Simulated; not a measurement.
# Layer-resolved density of states of three layers of 2H-WTe₂

The density of states of three layers of 2H-WTe₂, projected onto the atoms of each layer (PBE-D3(BJ), 18 × 18 k-points in the plane). Symbols along the top name the layers, the dashed line is the valence edge. The brightest or darkest 1 % of values share one colour.

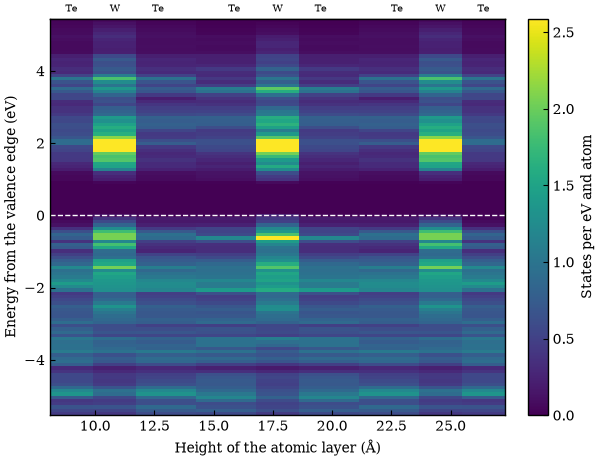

On this mesh of k-points the gap is 0.88 eV, and no layer has states in it. In the top 1 eV of the valence band the W layers at 10.8, 17.7 and 24.6 Å have the most states per atom (1.21 per eV), in the lowest 1 eV of the conduction band the W layers at 10.8, 17.7 and 24.6 Å (1.29). Spin–orbit coupling is left out. The sheet is a model: the run doesn't tell whether it can be made.

Unless a measurement is named, the values are calculated.

Run time: 48 s on 4 threads of Intel Xeon Platinum 8375C at 2.90GHz (Ice Lake), shared host (SCF, bands and DOS, PBE-D3(BJ), Te2W, 9 atoms, k-mesh 18×18×1, cutoff 420 eV).
